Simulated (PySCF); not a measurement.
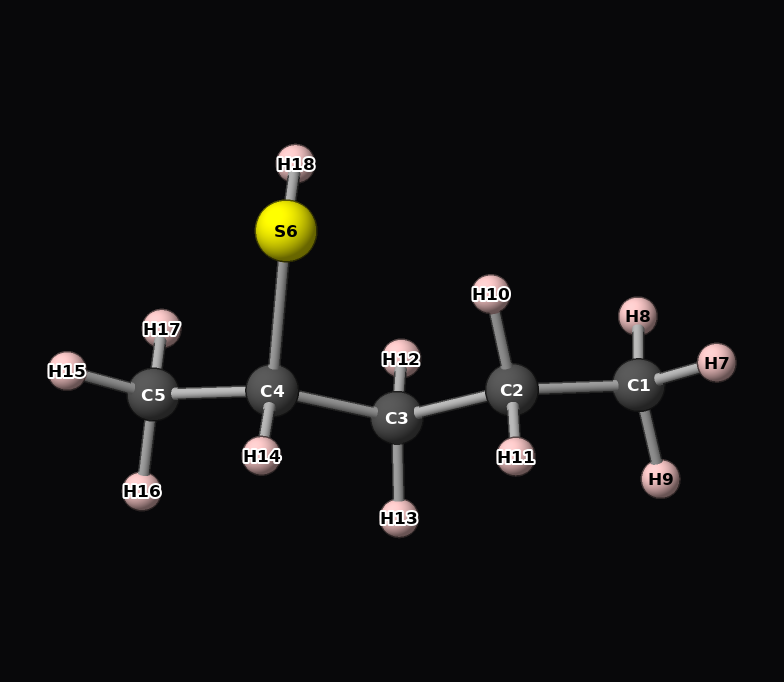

The questions are on Mulliken spin populations. Charge +1, doublet. The computed structure is the end point of a GFN2-xTB optimisation. No frequency run is at hand to confirm it as a minimum. Method: UKS B3LYP, pcH-1 on C H S, non-relativistic (PySCF 2.14.0).

**Which atom carries the largest spin population?**

S6 (0.82 e).

**Which atom has the lowest spin population?**

C4 (−0.03 e); a negative value comes from spin polarisation.

List the Mulliken spin populations.

```
atom  value (e)
  C1       0.01
  C2       0.11
  C3       0.02
  C4      −0.03
  C5       0.02
  S6       0.82
  H7       0.00
  H8       0.00
  H9       0.03
 H10       0.01
 H11       0.01
 H12       0.00
 H13       0.00
 H14       0.00
 H15       0.00
 H16       0.01
 H17       0.00
 H18      −0.02
```

The run warned: orbitally degenerate or nearly so: second-order g, spin-orbit hyperfine and D do not apply.

Mulliken values depend strongly on the basis set.

Time and hardware: the PySCF run behind this (18 atoms in its input) took 68 s on one thread of Arm Neoverse V1, with a peak memory of 1 GiB. The host was shared with other jobs, which can slow a run.
